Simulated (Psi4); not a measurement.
**UCAM-B3LYP/def2-SVPD run of GaH2O2 (SMILES [OH][Ga][OH])**

Aim: the vertical ionisation energy of GaH2O2 at UCAM-B3LYP/def2-SVPD, from 2 runs. The job is set up through a QCSchema input.

The results are computed with Psi4 1.11.

2 further runs of the same task are left out: 2 set aside as unsound or not needed.

## (1) The molecule

GaH2O2: 5 atoms, total charge 0, spin state doublet. As SMILES, `[OH][Ga][OH]`. The coordinates come from a PBE0-D4/def2-TZVP relaxation. This is one conformer, not always the lowest.

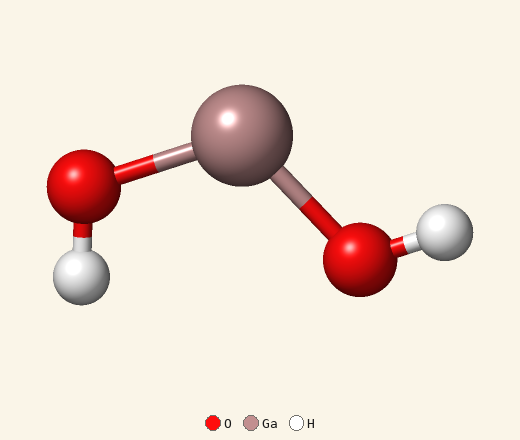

Viewed from a chosen angle; oxygen red, gallium pink, hydrogen white.

## (2) The energy at UCAM-B3LYP/def2-SVPD

The input, job.json:

```json
{
 "schema_name": "qcschema_input",
 "schema_version": 1,
 "molecule": {
  "schema_name": "qcschema_molecule",
  "schema_version": 2,
  "symbols": ["O", "Ga", "O", "H", "H"],
  "geometry": [-0.7003325, 0.04081808, -2.40826697, -0.58902763, -1.42447555, 0.66820716, 1.16822869, 0.29271858, 3.00674324, -1.63914844, -0.87796676, -3.65945464, 1.85476619, 1.82963283, 2.31434758],
  "molecular_charge": 0,
  "molecular_multiplicity": 2,
  "fix_symmetry": "c1"
 },
 "driver": "energy",
 "model": {
  "method": "cam-b3lyp",
  "basis": "def2-SVPD"
 },
 "keywords": {
  "reference": "uks",
  "puream": true,
  "e_convergence": 1e-09,
  "d_convergence": 1e-08,
  "scf_type": "pk",
  "dft_radial_points": 99,
  "dft_spherical_points": 590,
  "maxiter": 100
 }
}
```

Run with:

```console
psi4 --qcschema job.json -n 1 --memory 2200MB
```

stdout:

```text
[...]
  Running in c1 symmetry.
[...]
  Nuclear repulsion =  182.431292315846804
[...]
  Multiplicity = 2
[...]
  Nalpha       = 25
  Nbeta        = 24
[...]
    Number of basis functions: 100
[...]
   @UKS iter   1: -2074.63287875359993   -2.37348e+00   2.51990e-02 ADIIS/DIIS
[...]
   @UKS iter  15: -2076.25235016140277   -5.00222e-12   4.77117e-09 DIIS
[...]
   @S^2 Observed:                7.530142214E-01
[...]
    Orbital Energies [Eh]
    ---------------------
    Alpha Occupied:
       1A   -372.613609     2A    -45.989186     3A    -40.757165
       4A    -40.755301     5A    -40.753693     6A    -19.222250
       7A    -19.211603     8A     -5.592886     9A     -3.883418
      10A     -3.878528    11A     -3.874495    12A     -1.064753
      13A     -1.054810    14A     -0.932937    15A     -0.932152
      16A     -0.930743    17A     -0.924322    18A     -0.918440
      19A     -0.585392    20A     -0.549334    21A     -0.458257
      22A     -0.417152    23A     -0.408556    24A     -0.382751
      25A     -0.295222
    Alpha Virtual:
[...]
  @UKS Final Energy: -2076.25235016140277
   => Energetics <=
    Nuclear Repulsion Energy =            182.4312923158468038
    One-Electron Energy =               -3255.4573263416791633
    Two-Electron Energy =                1068.6252332036935968
    DFT Exchange-Correlation Energy =     -71.8515493392640252
    Empirical Dispersion Energy =           0.0000000000000000
    VV10 Nonlocal Energy =                  0.0000000000000000
    Total Energy =                      -2076.2523501614027737
[...]
 Multipole Moments:
 ------------------------------------------------------------------------------------
     Multipole            Electronic (a.u.)      Nuclear  (a.u.)        Total (a.u.)
 ------------------------------------------------------------------------------------
 L = 1.  Multiply by 2.5417464519 to convert [e a0] to [Debye]
 Dipole X            :         -1.7774477            1.3598249           -0.4176228
 Dipole Y            :         -3.6537860            3.2045837           -0.4492023
 Dipole Z            :          1.2006328           -1.6796047           -0.4789719
 Magnitude           :                                                    0.7782067
[...]
```

The result, in JSON:

```text
{
 "driver": "energy",
 "model": {
  "method": "cam-b3lyp",
  "basis": "def2-SVPD"
 },
 "success": true,
 "return_result": -2076.252350161403,
 "properties": {
  "calcinfo_nbasis": 100,
  "calcinfo_nmo": 100,
  "calcinfo_nalpha": 25,
  "calcinfo_nbeta": 24,
  "calcinfo_natom": 5,
  "nuclear_repulsion_energy": 182.4312923158468,
  "return_energy": -2076.252350161403,
  "scf_one_electron_energy": -3255.457326341679,
  "scf_two_electron_energy": 1068.6252332036936,
  "scf_xc_energy": -71.85154933926403,
  "scf_dipole_moment": [-0.41762278904830774, -0.44920234672440085, -0.47897190872013606],
  "scf_total_energy": -2076.252350161403,
  "scf_iterations": 15
 }
}
```

It took 38 s on 1 thread of Intel Xeon Platinum 8259CL at 2.50GHz (Skylake/Cascade Lake), shared host; peak memory 1.2 GiB.

## (3) The singlet cation, same level

The input, job.json:

```json
{
 "schema_name": "qcschema_input",
 "schema_version": 1,
 "molecule": {
  "schema_name": "qcschema_molecule",
  "schema_version": 2,
  "symbols": ["O", "Ga", "O", "H", "H"],
  "geometry": [-0.7003325, 0.04081808, -2.40826697, -0.58902763, -1.42447555, 0.66820716, 1.16822869, 0.29271858, 3.00674324, -1.63914844, -0.87796676, -3.65945464, 1.85476619, 1.82963283, 2.31434758],
  "molecular_charge": 1,
  "molecular_multiplicity": 1,
  "fix_symmetry": "c1",
  "fix_com": true,
  "fix_orientation": true
 },
 "driver": "energy",
 "model": {
  "method": "cam-b3lyp",
  "basis": "def2-SVPD"
 },
 "keywords": {
  "reference": "rks",
  "puream": true,
  "e_convergence": 1e-09,
  "d_convergence": 1e-08,
  "scf_type": "pk",
  "dft_radial_points": 99,
  "dft_spherical_points": 590
 }
}
```

Run with:

```console
psi4 --qcschema job.json -n 1 --memory 2200MB
```

stdout:

```text
[...]
  Running in c1 symmetry.
[...]
  Nuclear repulsion =  182.431292315846804
[...]
  Multiplicity = 1
[...]
  Nalpha       = 24
  Nbeta        = 24
[...]
    Number of basis functions: 100
[...]
   @RKS iter   1: -2074.47870283121847   -2.21930e+00   2.45242e-02 DIIS/ADIIS
[...]
   @RKS iter  13: -2075.91004163768685   -1.68257e-11   6.11099e-09 DIIS
[...]
    Orbital Energies [Eh]
    ---------------------
    Doubly Occupied:
       1A   -372.932911     2A    -46.305693     3A    -41.073881
       4A    -41.073166     5A    -41.069594     6A    -19.490865
       7A    -19.458958     8A     -5.909140     9A     -4.198122
      10A     -4.197573    11A     -4.188573    12A     -1.321691
      13A     -1.304575    14A     -1.248553    15A     -1.247974
      16A     -1.242024    17A     -1.227717    18A     -1.217732
      19A     -0.830565    20A     -0.787648    21A     -0.694414
      22A     -0.653394    23A     -0.645219    24A     -0.619269
[...]
  @RKS Final Energy: -2075.91004163768685
   => Energetics <=
    Nuclear Repulsion Energy =            182.4312923158468038
    One-Electron Energy =               -3241.3761586486061788
    Two-Electron Energy =                1054.6929649176690873
    DFT Exchange-Correlation Energy =     -71.6581402225964723
    Empirical Dispersion Energy =           0.0000000000000000
    VV10 Nonlocal Energy =                  0.0000000000000000
    Total Energy =                      -2075.9100416376868452
[...]
 Multipole Moments:
 ------------------------------------------------------------------------------------
     Multipole            Electronic (a.u.)      Nuclear  (a.u.)        Total (a.u.)
 ------------------------------------------------------------------------------------
 L = 1.  Multiply by 2.5417464519 to convert [e a0] to [Debye]
 Dipole X            :         13.2029295          -14.3010693           -1.0981397
 Dipole Y            :         38.6014613          -40.5387827           -1.9373214
 Dipole Z            :        -24.1381391           24.1571251            0.0189860
 Magnitude           :                                                    2.2269902
[...]
```

The result, in JSON:

```text
{
 "driver": "energy",
 "model": {
  "method": "cam-b3lyp",
  "basis": "def2-SVPD"
 },
 "success": true,
 "return_result": -2075.910041637687,
 "properties": {
  "calcinfo_nbasis": 100,
  "calcinfo_nmo": 100,
  "calcinfo_nalpha": 24,
  "calcinfo_nbeta": 24,
  "calcinfo_natom": 5,
  "nuclear_repulsion_energy": 182.4312923158468,
  "return_energy": -2075.910041637687,
  "scf_one_electron_energy": -3241.376158648606,
  "scf_two_electron_energy": 1054.692964917669,
  "scf_xc_energy": -71.65814022259647,
  "scf_dipole_moment": [-1.0981397173660419, -1.9373213876512239, 0.018985970518116346],
  "scf_total_energy": -2075.910041637687,
  "scf_iterations": 13
 }
}
```

Wall time 20 s (1 thread of Intel Xeon Platinum 8259CL at 2.50GHz (Skylake/Cascade Lake), shared host); peak memory 1.2 GiB.

## (4) What came out

At UCAM-B3LYP/def2-SVPD:

| quantity | value |
| --- | --- |
| doublet GaH2O2: total energy | -2076.25235 Eh |
| doublet GaH2O2: dipole moment | 1.98 D |
| doublet GaH2O2: HOMO energy (highest over α and β) | -8.03 eV |
| doublet GaH2O2: LUMO energy (lowest over α and β) | -2.64 eV |
| doublet GaH2O2: ⟨S²⟩ | 0.753 |
| singlet cation: total energy | -2075.91004 Eh |
| singlet cation: HOMO energy | -16.85 eV |
| singlet cation: LUMO energy | -10.58 eV |
| singlet cation: HOMO–LUMO gap | 6.28 eV |
| vertical ionisation energy (to the singlet cation) | 9.315 eV |

Removing an electron at fixed nuclei costs 9.31 eV (215 kcal/mol). Only the singlet of the ionised species was computed; a triplet could lie lower.
